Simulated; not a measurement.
# CClF3: what the fields show

The calculation's input:

```
crystal:
  periodic: [false, false, false]
  atoms:
    - {symbol: C, position_ang: [-0.755586, 0.208785, -0.242162]}
    - {symbol: Cl, position_ang: [0.318415, 0.838821, 1.000965]}
    - {symbol: F, position_ang: [-0.053904, -0.223892, -1.271152]}
    - {symbol: F, position_ang: [-1.467424, -0.791824, 0.237898]}
    - {symbol: F, position_ang: [-1.576130, 1.154760, -0.654749]}
basis:
  gaussian: {orbitals: def2-TZVPD}
hamiltonian: {xc: {name: PBE0}}
output: {forces: true, orbitals: {seedname: orbitals}}
```

Launched as:

```sh
dft run input.yaml --threads 1 --pin off --max-ram 2610MiB --events-out events.jsonl --progress --plain --runs-dir runs
```

Geometry: PBE0-D3(BJ)/def2-SVP.

These are results of isolated molecule in a Gaussian basis; Kohn-Sham density functional theory, functional PBE0, not measurements.

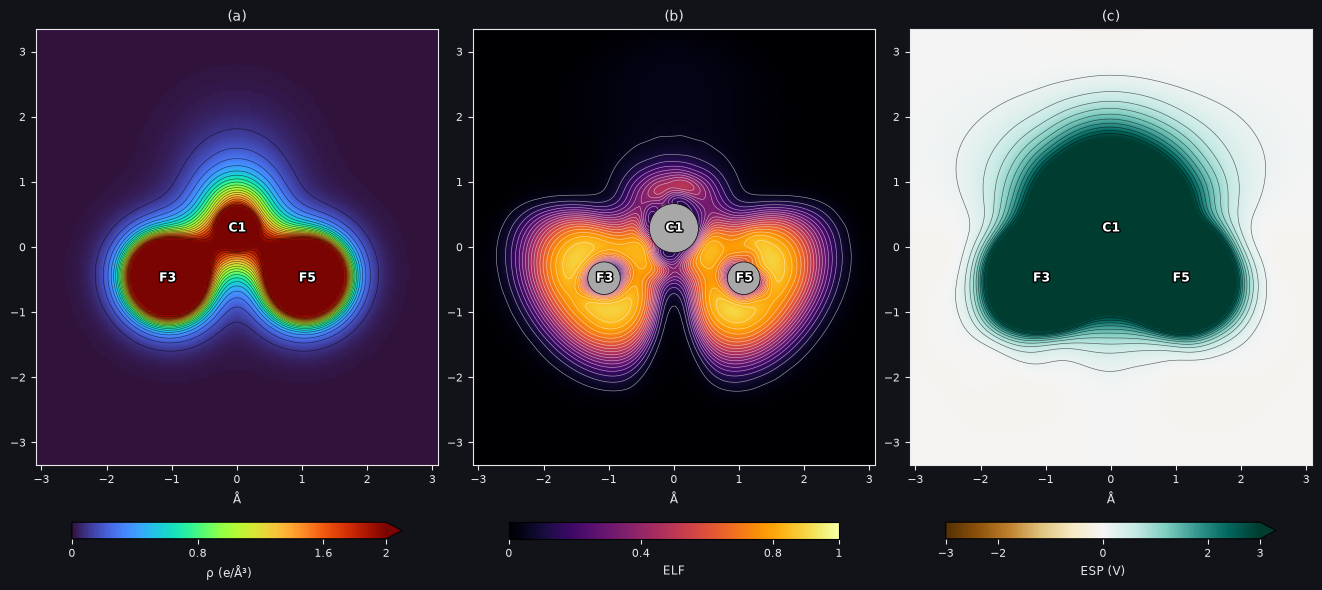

Figure 1. (a) total electron density; (b) ELF; (c) molecular electrostatic potential on the plane of atoms F3, C1 and F5. Grey discs cover the atomic cores in the ELF map.

### Describe what can be read from this map.

- The section cuts through C and F sites.
- C–F (1.32 Å): ρ is about 2.5 e/Å³ halfway; the ELF peaks at about 0.85 between the atoms: a polar covalent bond.
- The ELF also peaks beside F3 and F5, away from the bonds: lone-pair regions.
- The potential has no marked negative region in this plane.

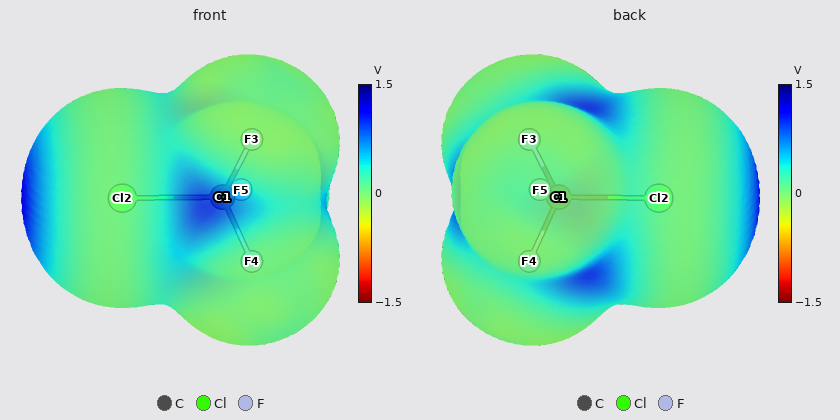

Figure 2. The electrostatic potential painted on the density surface at 0.002 e/bohr³, seen from the front and from behind; the colour scale runs from red (negative) to blue (positive).

### Where is the surface potential most negative and most positive?

The most negative region (about −0.1 V) lies over F3, F4 and F5, the most positive (about +1.1 V) over C1 and Cl2. Cl2 shows a σ-hole: about +1.1 V at the tip opposite its bond, against about 0.0 V on its flanks.

### How polar is the molecule by this calculation?

Its dipole moment is 0.31 D.

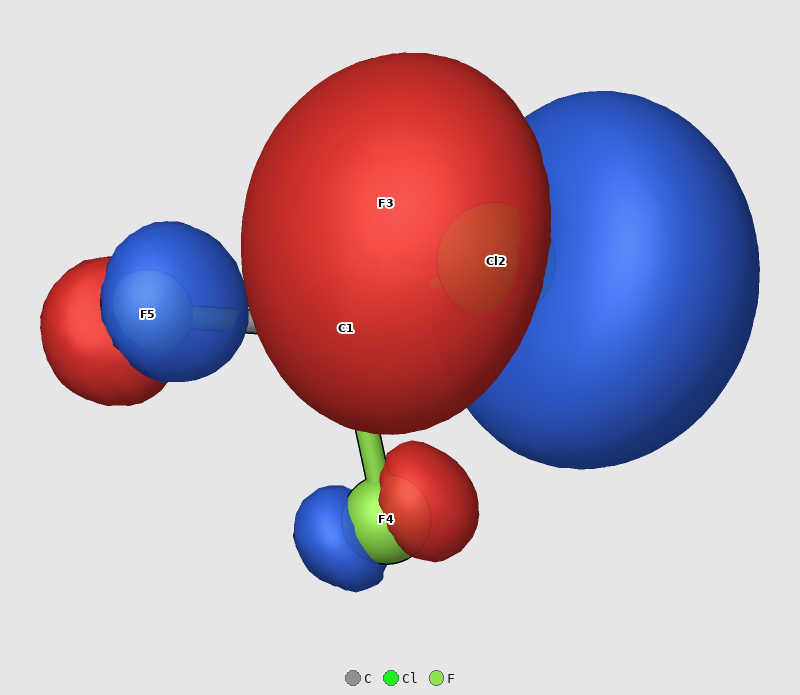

Figure 3. The HOMO at ±0.1 Å⁻³ᐟ² (blue and red are the two phases), seen at an oblique angle.

### Where does this orbital lie, and at what energy?

It lies mainly on Cl2 (about 90 %); largely a lone pair of Cl2. It is one of a degenerate set, so its orientation is arbitrary. Its energy is −10.07 eV.

The run behind this (5 atoms in its input) needed 4.8 s of wall time on one thread of Intel Xeon 6975P-C (Granite Rapids). The host was shared, so the time is rough. The program was a development build.
